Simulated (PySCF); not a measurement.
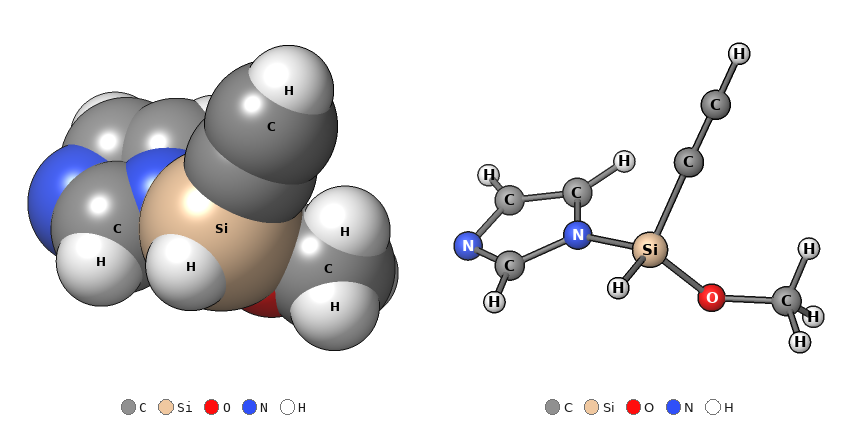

The same structure drawn twice, from different directions.

The geometry was computed by an optimisation with PBE0-D3(BJ)/def2-SVP. No frequency run is at hand to confirm it as a minimum.

Identify the structure.

Formula C6H8N2OSi. Its SMILES string is `C#C[Si@H](OC)n1ccnc1`. Independent rings (smallest set): 1 of 5 members, 1 of them aromatic. Among its groups: alkyne, Si–H bond, Si–O bond, Si–N bond. This geometry has C1 symmetry. Coordination: 2 C linear; 1 Si tetrahedral; 1 O bent; 1 C tetrahedral; 1 N trigonal planar; 3 C trigonal planar; 1 N bent.

The parts below concern this one geometry. Atoms keep their numbers from picture to picture.

### Shape

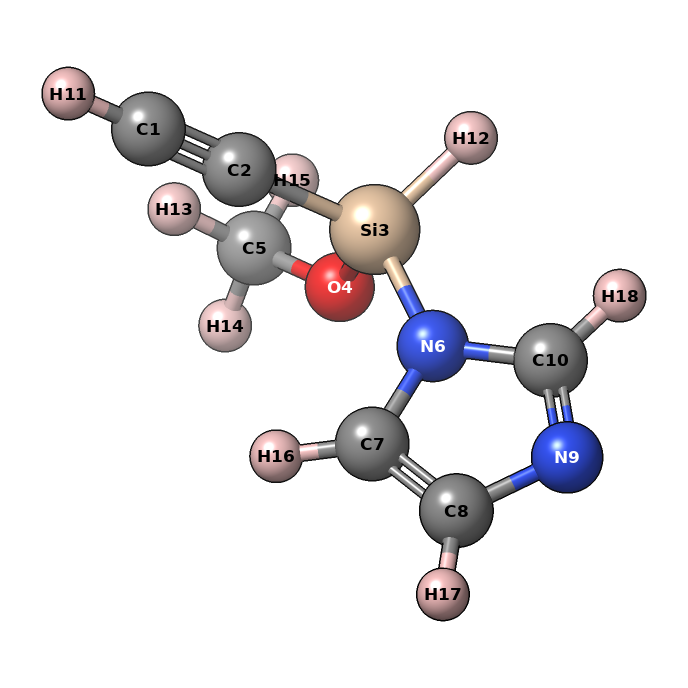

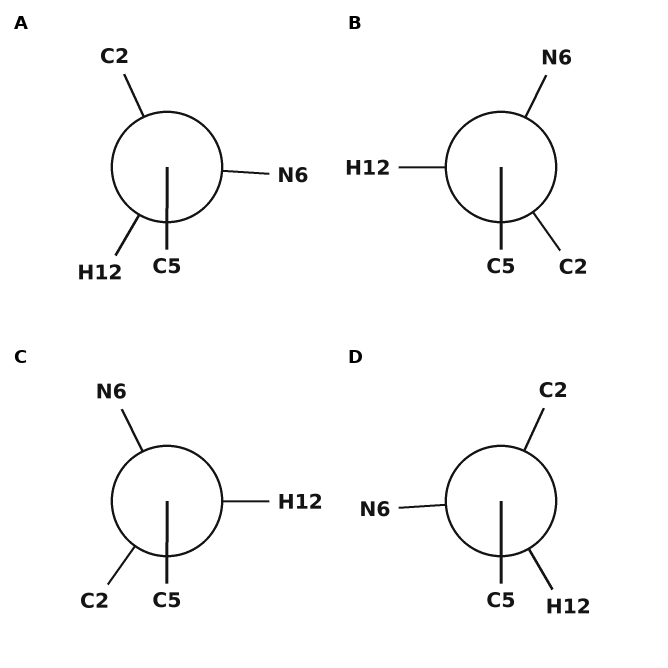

Atoms fade into the background with distance from the viewer. Bonds that would overlap in a projection are set slightly apart. No frequency run is at hand to confirm it as a minimum.

**Which Newman projection shows the view along O4–Si3, with O4 in front?**

C. The torsion angle C5–O4–Si3–N6 is 154°, antiperiplanar (anti).

### NMR shielding

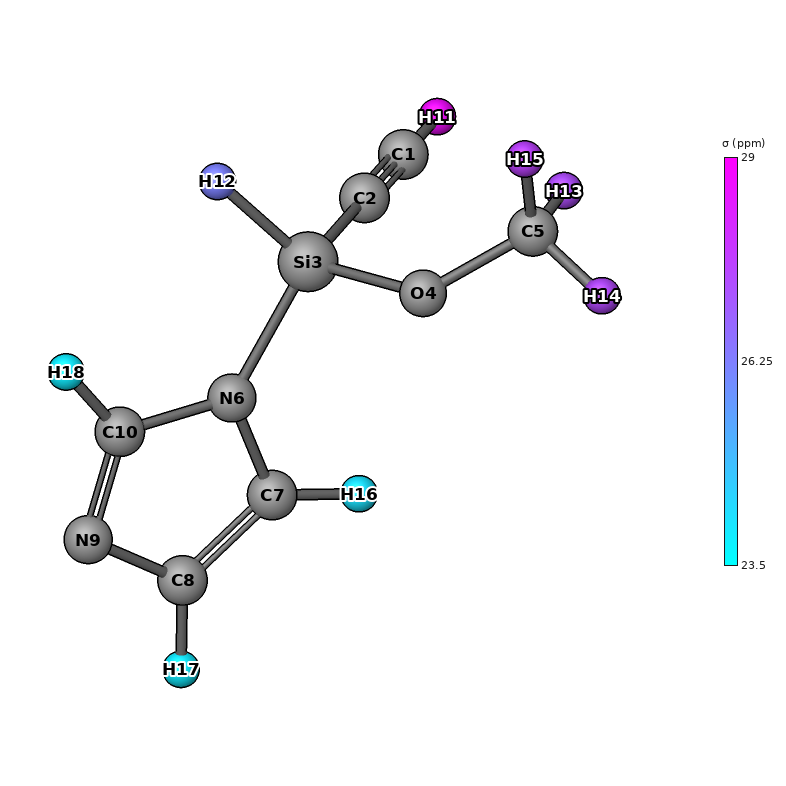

Atoms are coloured by their isotropic NMR shieldings (H only, the others grey). No frequency run is at hand to confirm it as a minimum. Level of theory: GIAO PBE0/pcSseg-1 NMR shielding, non-relativistic, gas phase (PySCF 2.14.0).

**Which H atom is the most shielded (lowest chemical shift)?**

H11 (28.71 ppm).

**Which H atom is the least shielded (highest chemical shift)?**

H18 (23.91 ppm).

**How wide is the range of H shifts?**

4.80 ppm.

List the isotropic NMR shieldings of the H atoms.

| atom | σ (ppm) |
| --- | --- |
| H11 | 28.71 |
| H12 | 26.20 |
| H13 | 27.31 |
| H14 | 27.40 |
| H15 | 27.56 |
| H16 | 24.11 |
| H17 | 23.94 |
| H18 | 23.91 |

### Levels of theory compared

No frequency run is at hand to confirm it as a minimum. Program: PySCF 2.14.0.

At this fixed geometry, give HOMO–LUMO gap (eV), HOMO energy (eV), dipole (D) at these levels: PBE0/def2-SVPD; PBE0/pcSseg-1; PBE0/pcSseg-1 in acetone (IEF-PCM); PBE0/pcSseg-1 in tetrahydrofuran (IEF-PCM); mPW1PW91/pcSseg-1.

| level | HOMO–LUMO gap (eV) | HOMO energy (eV) | dipole (D) |
| --- | --- | --- | --- |
| PBE0/def2-SVPD | 5.92 | −6.71 | 5.05 |
| PBE0/pcSseg-1 | 5.95 | −6.67 | 5.27 |
| PBE0/pcSseg-1 in acetone (IEF-PCM) | 6.35 | −6.92 | 6.60 |
| PBE0/pcSseg-1 in tetrahydrofuran (IEF-PCM) | 6.29 | −6.88 | 6.41 |
| mPW1PW91/pcSseg-1 | 5.97 | −6.69 | 5.28 |

### Ring current

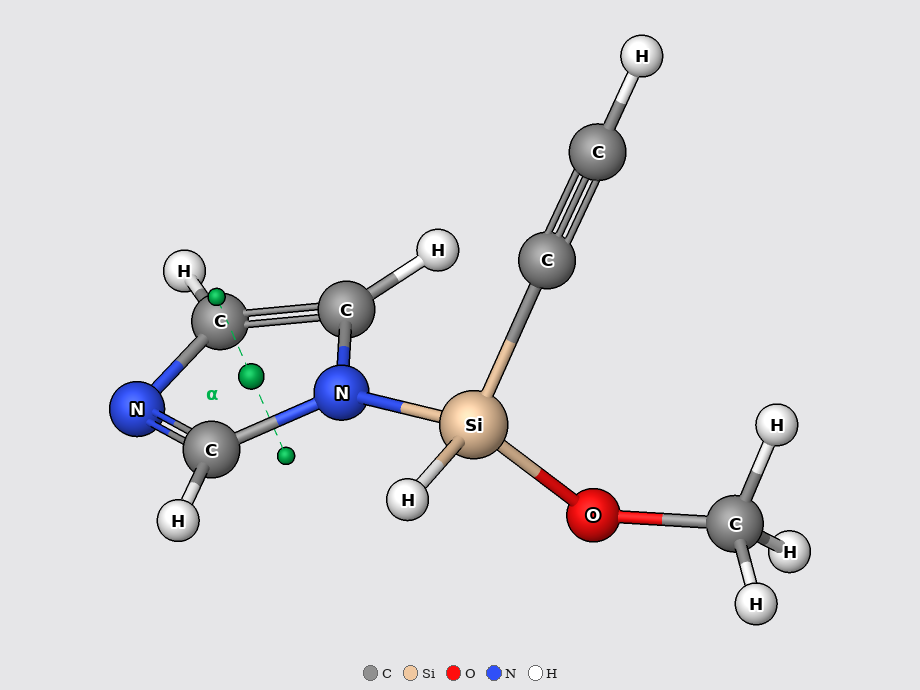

The small points mark where nucleus-independent chemical shifts (NICS) were computed: at the centre of each lettered ring and 1 Å above and below it. No frequency run is at hand to confirm it as a minimum. Properties computed with GIAO mPW1PW91/pcSseg-1 NMR shielding, non-relativistic, gas phase (PySCF 2.14.0).

Give NICS(0), NICS(1) and the out-of-plane component NICS(1)zz for each ring (means of the two sides).

```csv
ring,members,NICS(0),NICS(1),NICS(1)zz
α,C3N2,−12.7,−11.3,−30.2
```

Values in ppm.

**What do the values say about the ring currents?**

Ring α: diatropic, as in an aromatic ring. NICS is one index among several.

Wall-clock times with 18 atoms in the input: mPW1PW91/pcSseg-1 NMR shielding, 66 s; PBE0/pcSseg-1 NMR shielding (3 runs), 70 to 82 s each; TDDFT PBE0/def2-SVPD, 6.8 min; PBE0-D3(BJ)/def2-SVP geometry optimisation, 8.4 min. They ran on one thread of Intel Xeon at 2.7 GHz. The times give a sense of scale, and aren't a controlled comparison. The hosts were shared with other jobs.
